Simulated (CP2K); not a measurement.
# Formyloxirane: C 1s absorption

Formyloxirane (C₃H₄O₂) as a free molecule: its C 1s excitations, computed by linear-response time-dependent DFT in CP2K (PBE with 45 % exact exchange, aug-cc-pVDZ basis) at a relaxed geometry; the core level is corrected by the GW2X method. Each line is drawn as a Gaussian of 0.5 eV full width. Dashed lines mark the ionisation thresholds.

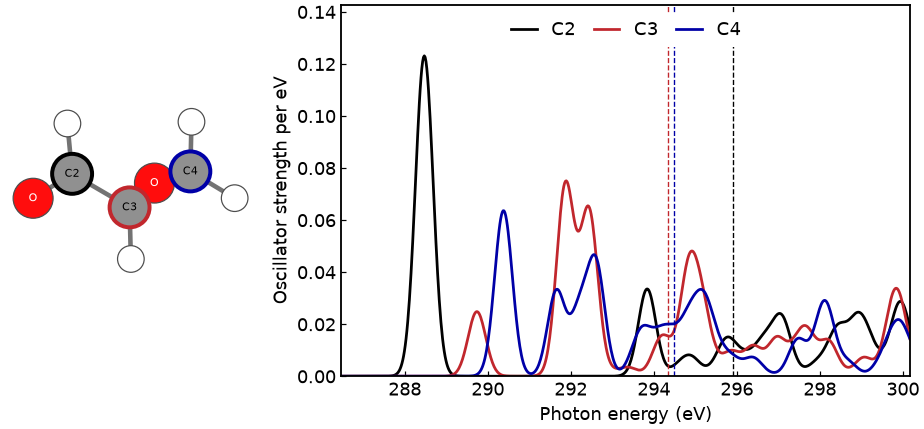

The first maxima lie at 288.5 eV for C2 (bonded to C, O and H), 289.7 eV, a weak one, for C3 (bonded to two C, O and H) and 290.4 eV for C4 (bonded to C, O and two H). The level of C2 is the deepest: its ionisation energy, 295.9 eV, exceeds that of C3 by 1.6 eV. Against measured spectra such C 1s lines come out up to 2.5 eV too high, by how much varies from molecule to molecule. Vibrations aren't included. Lines above the threshold stand for a continuum and depend on the basis set.

Run time: 27 s on 2 threads of Arm Neoverse V1, shared host (CP2K, core-level spectrum, PBEh(45%), all-electron, C3H4O2, 9 atoms, basis aug-cc-pVDZ).
